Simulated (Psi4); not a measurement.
Property calculation, with input and output: C$_{4}$H

The run: property calculation of C$_{4}$H, multiplicity 2. Method and program: r2SCAN/STO-3G, UKS (Psi4 1.11).

The geometry comes from this level: GFN2-xTB.

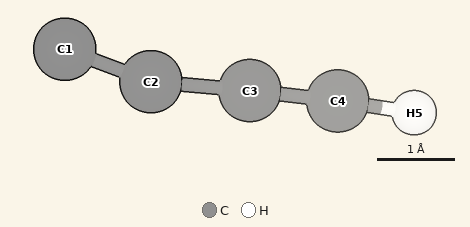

*The input geometry (ball-and-stick view, seen at an oblique angle; atoms are numbered from 1 in the order of the input).*

**The input (job.in)**
```
memory 1.6 GB

molecule system {
  0 2
  C      0.631100    -1.900210     1.418740
  C      0.190150    -1.105790     0.613990
  C     -0.043410     0.049080    -0.068800
  C     -0.274590     1.051920    -0.698790
  H     -0.503240     1.905000    -1.265130
  units angstrom
  symmetry c1
}

set {
  basis                STO-3G
  reference            uks
  puream               true
  scf_type             pk
  dft_radial_points    99
  dft_spherical_points 590
  maxiter              150
}

result, w = energy('r2scan', return_wfn=True)
oeprop(w, 'DIPOLE', 'QUADRUPOLE', 'MULLIKEN_CHARGES', 'LOWDIN_CHARGES', title='R2SCAN')
```

Launched with:
```bash
psi4 job.in job.out -n 1
```

**Output**
```
Psi4 1.11 release

   => Loading Basis Set <=

    Name: STO-3G
    Role: ORBITAL
    Keyword: BASIS

         ---------------------------------------------------------
                                   SCF
                              UKS Reference
                        1 Threads,   1525 MiB Core
         ---------------------------------------------------------

  ==> Geometry <==

    Molecular point group: c1
    Full point group: C1

    Geometry (in Angstrom), charge = 0, multiplicity = 2:

       Center              X                  Y                   Z               Mass
    ------------   -----------------  -----------------  -----------------  -----------------
         C            0.518223696529    -1.472929391244     1.134976125398    12.000000000000
         C            0.077273696529    -0.678509391244     0.330226125398    12.000000000000
         C           -0.156286303471     0.476360608756    -0.352563874602    12.000000000000
         C           -0.387466303471     1.479200608756    -0.982553874602    12.000000000000
         H           -0.616116303471     2.332280608756    -1.548893874602     1.007825032230

  Running in c1 symmetry.

  Rotational constants: A =     34.80836  B =      0.16277  C =      0.16201 [cm^-1]
  Rotational constants: A = 1043528.33389  B =   4879.65355  C =   4856.94384 [MHz]
  Nuclear repulsion =   71.444010333521746

  Charge       = 0
  Multiplicity = 2
  Electrons    = 25
  Nalpha       = 13
  Nbeta        = 12

  ==> Algorithm <==

  SCF Algorithm Type is PK.
  DIIS enabled.
  MOM disabled.
  Fractional occupation disabled.
  Guess Type is SAD.
  Energy threshold   = 1.00e-06
  Density threshold  = 1.00e-06
  Integral threshold = 1.00e-12

  ==> Primary Basis <==

  Basis Set: STO-3G
    Blend: STO-3G
    Number of shells: 13
    Number of basis functions: 21
    Number of Cartesian functions: 21
    Spherical Harmonics?: true
    Max angular momentum: 1

  ==> DFT Potential <==

   => LibXC <=

    Version 7.1.2

   => Composite Functional: R2SCAN <=

    r2SCAN Meta-GGA XC Functional  (0.1021/acs.jpclett.0c02405)

    Deriv               =              1
    GGA                 =           TRUE
    Meta                =           TRUE

    Exchange Hybrid     =          FALSE
    MP2 Hybrid          =          FALSE

   => Exchange Functionals <=

    1.0000   XC_MGGA_X_R2SCAN

   => Correlation Functionals <=

    1.0000   XC_MGGA_C_R2SCAN

   => LibXC Density Thresholds  <==

    XC_MGGA_C_R2SCAN:  1.00E-15
    XC_MGGA_X_R2SCAN:  1.00E-11

   => Molecular Quadrature <=

    Radial Scheme          =       TREUTLER
    Pruning Scheme         =           NONE
    Nuclear Scheme         =       TREUTLER

    Blocking Scheme        =         OCTREE
    BS radius alpha        =              1
    Pruning alpha          =              1
    Radial Points          =             99
    Spherical Points       =            590
    Total Points           =         271124
    Total Blocks           =           2042
    Max Points             =            256
    Max Functions          =             20
    Weights Tolerance      =       1.00E-15

  ==> Integral Setup <==

  Using in-core PK algorithm.
   Calculation information:
      Number of atoms:                   5
      Number of AO shells:              13
      Number of primitives:             39
      Number of atomic orbitals:        21
      Number of basis functions:        21

      Integral cutoff                 1.00e-12
      Number of threads:                 1

  Performing in-core PK
  Using 53592 doubles for integral storage.
  We computed 3910 shell quartets total.
  Whereas there are 4186 unique shell quartets.

  ==> DiskJK: Disk-Based J/K Matrices <==

    J tasked:                  Yes
    K tasked:                   No
    wK tasked:                  No
    Memory [MiB]:              764
    Schwarz Cutoff:          1E-12

  Cached 100.0% of DFT collocation blocks in 0.371 [GiB].

  Minimum eigenvalue in the overlap matrix is 1.3604279116E-01.
  Reciprocal condition number of the overlap matrix is 6.5476024342E-02.
    Using symmetric orthogonalization.

  ==> Pre-Iterations <==

  SCF Guess: Superposition of Atomic Densities via on-the-fly atomic UHF (no occupation information).

   -------------------------
    Irrep   Nso     Nmo
   -------------------------
     A         21      21
   -------------------------
    Total      21      21
   -------------------------

  ==> Iterations <==

                        Total Energy        Delta E     RMS |[F,P]|

   @UKS iter SAD:  -149.55615170323276   -1.49556e+02   0.00000e+00
   @UKS iter   1:  -150.69389466693042   -1.13774e+00   1.12406e-02 ADIIS/DIIS
   @UKS iter   2:  -150.06737295584688    6.26522e-01   4.09540e-02 ADIIS/DIIS
   @UKS iter   3:  -150.69156352886321   -6.24191e-01   1.46271e-02 ADIIS/DIIS
   @UKS iter   4:  -150.74157700037921   -5.00135e-02   7.89324e-03 ADIIS/DIIS
   @UKS iter   5:  -150.75636525906648   -1.47883e-02   5.28241e-03 ADIIS/DIIS
   @UKS iter   6:  -150.76500449607661   -8.63924e-03   1.04978e-03 ADIIS/DIIS
   @UKS iter   7:  -150.76542111445025   -4.16618e-04   2.90931e-04 ADIIS/DIIS
   @UKS iter   8:  -150.76553561417273   -1.14500e-04   2.18186e-04 ADIIS/DIIS
   @UKS iter   9:  -150.76564774150998   -1.12127e-04   2.72619e-04 ADIIS/DIIS
   @UKS iter  10:  -150.76572305676572   -7.53153e-05   1.38101e-04 ADIIS/DIIS
   @UKS iter  11:  -150.76575335332342   -3.02966e-05   6.60742e-05 DIIS
   @UKS iter  12:  -150.76575952506698   -6.17174e-06   1.38890e-05 DIIS
   @UKS iter  13:  -150.76575991713167   -3.92065e-07   2.69421e-06 DIIS
   @UKS iter  14:  -150.76575992876820   -1.16365e-08   1.20794e-06 DIIS
   @UKS iter  15:  -150.76575993035792   -1.58971e-09   2.27432e-07 DIIS
  Energy and wave function converged.

  ==> Post-Iterations <==

   Electrons on quadrature grid:
      Nalpha   =   12.9999999882 ; deviation = -1.178e-08
      Nbeta    =   11.9999999886 ; deviation = -1.137e-08
      Ntotal   =   24.9999999769 ; deviation = -2.315e-08

   @Spin Contamination Metric:   4.893910938E-02
   @S^2 Expected:                7.500000000E-01
   @S^2 Observed:                7.989391094E-01
   @S   Expected:                5.000000000E-01
   @S   Observed:                5.000000000E-01

    Orbital Energies [Eh]
    ---------------------

    Alpha Occupied:

       1A     -9.886080     2A     -9.878492     3A     -9.865892
       4A     -9.859659     5A     -0.732356     6A     -0.675719
       7A     -0.549273     8A     -0.455328     9A     -0.304398
      10A     -0.284775    11A     -0.282251    12A     -0.192697
      13A     -0.190987

    Alpha Virtual:

      14A      0.032995    15A      0.041290    16A      0.220753
      17A      0.243730    18A      0.296633    19A      0.455268
      20A      0.875671    21A      1.181417

    Beta Occupied:

       1A     -9.884504     2A     -9.880287     3A     -9.861213
       4A     -9.847043     5A     -0.727140     6A     -0.663736
       7A     -0.539042     8A     -0.452994     9A     -0.282188
      10A     -0.280515    11A     -0.179962    12A     -0.176125

    Beta Virtual:

      13A     -0.114889    14A      0.063471    15A      0.066423
      16A      0.229704    17A      0.252621    18A      0.300202
      19A      0.464527    20A      0.906512    21A      1.192015

    Final Occupation by Irrep:
              A
    DOCC [    12 ]
    SOCC [     1 ]
    NA   [    13 ]
    NB   [    12 ]

  @UKS Final Energy:  -150.76575993035792

   => Energetics <=

    Nuclear Repulsion Energy =             71.4440103335217458
    One-Electron Energy =                -344.1549517660012043
    Two-Electron Energy =                 143.8489522985148596
    DFT Exchange-Correlation Energy =     -21.9037707963933244
    Empirical Dispersion Energy =           0.0000000000000000
    VV10 Nonlocal Energy =                  0.0000000000000000
    Total Energy =                       -150.7657599303579161

  UHF NO Occupations:
  HONO-2 :   11  A 1.9915859
  HONO-1 :   12  A 1.9847140
  HONO-0 :   13  A 1.0000000
  LUNO+0 :   14  A 0.0152860
  LUNO+1 :   15  A 0.0084141
  LUNO+2 :   16  A 0.0006048
  LUNO+3 :   17  A 0.0002228

Computation Completed

Properties will be evaluated at   0.000000,   0.000000,   0.000000 [a0]

Properties computed using the SCF density matrix

 Multipole Moments:

 ------------------------------------------------------------------------------------
     Multipole            Electronic (a.u.)      Nuclear  (a.u.)        Total (a.u.)
 ------------------------------------------------------------------------------------

 L = 1.  Multiply by 2.5417464519 to convert [e a0] to [Debye]
 Dipole X            :          0.4828832           -0.5775902           -0.0947071
 Dipole Y            :         -1.9960340            2.1864419            0.1904078
 Dipole Z            :          1.2737749           -1.4520407           -0.1782658
 Magnitude           :                                                    0.2774946

 ------------------------------------------------------------------------------------

	total time  =         23 seconds =       0.38 minutes

Properties will be evaluated at   0.000000,   0.000000,   0.000000 [a0]

Properties computed using the R2SCAN density matrix

 Multipole Moments:

 ------------------------------------------------------------------------------------
     Multipole            Electronic (a.u.)      Nuclear  (a.u.)        Total (a.u.)
 ------------------------------------------------------------------------------------

 L = 1.  Multiply by 2.5417464519 to convert [e a0] to [Debye]
 Dipole X            :          0.4828832           -0.5775902           -0.0947071
 Dipole Y            :         -1.9960340            2.1864419            0.1904078
 Dipole Z            :          1.2737749           -1.4520407           -0.1782658
 Magnitude           :                                                    0.2774946

 L = 2.  Multiply by 1.3450342976 to convert [e a0^2] to [Debye ang]
 Quadrupole XX       :        -26.3277449           10.9777915          -15.3499534
 Quadrupole XY       :         35.6990069          -36.4852742           -0.7862673
 Quadrupole XZ       :        -25.4157571           25.8947881            0.4790310
 Quadrupole YY       :       -139.3312434          127.5178397          -11.8134036
 Quadrupole YZ       :         86.0297010          -88.2599866           -2.2302857
 Quadrupole ZZ       :        -76.0273550           61.8532470          -14.1741080
 Traceless XX        :         54.2343695          -55.8051679           -1.5707984
 Traceless YY        :        -58.7691290           60.7348803            1.9657514
 Traceless ZZ        :          4.5347594           -4.9297124           -0.3949530

 ------------------------------------------------------------------------------------
  Mulliken Charges: (a.u.)
   Center  Symbol    Alpha    Beta     Spin     Total
       1     C     3.57390  2.38342  1.19048  0.04268
       2     C     2.93294  3.12828 -0.19534 -0.06122
       3     C     3.06453  2.96017  0.10436 -0.02470
       4     C     2.99621  3.10218 -0.10598 -0.09839
       5     H     0.43242  0.42595  0.00648  0.14163

   Total alpha = 13.00000, Total beta = 12.00000, Total charge =  0.00000

  Lowdin Charges: (a.u.)
   Center  Symbol    Alpha    Beta     Spin     Total
       1     C     3.57397  2.38576  1.18821  0.04027
       2     C     2.93672  3.12308 -0.18636 -0.05981
       3     C     3.05419  2.96277  0.09142 -0.01696
       4     C     2.98150  3.07944 -0.09794 -0.06094
       5     H     0.45362  0.44895  0.00467  0.09743

  Total alpha = 13.00000, Total beta = 12.00000, Total charge =  0.00000

    Psi4 run time: 0:00:23.12
```

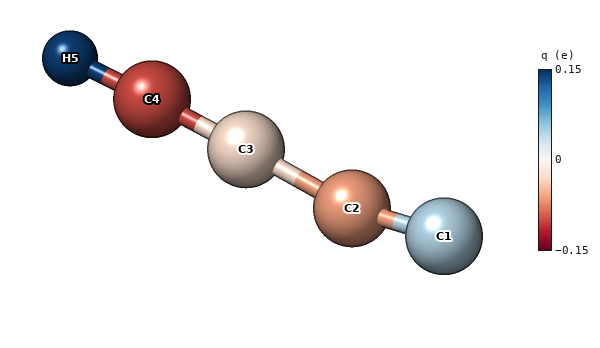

*Mulliken charges, as the colour of each atom (ball-and-stick view, seen at an oblique angle; atoms are numbered from 1 in the order of the input).*

By element: C −0.10 to +0.04 and H +0.14 e.

**Results in brief**

| quantity | value |
| --- | --- |
| outcome | converged |
| total energy | −150.765760 hartree |
| basis functions | 21 |
| ⟨S²⟩ | 0.799 |
| dipole moment | 0.71 D |
| hardware | 1 thread of Intel Xeon @ 2.50GHz (Skylake/Cascade Lake), 16 GiB of memory available, shared host |
| wall time | 25 s |
| peak memory | 0.61 GiB |
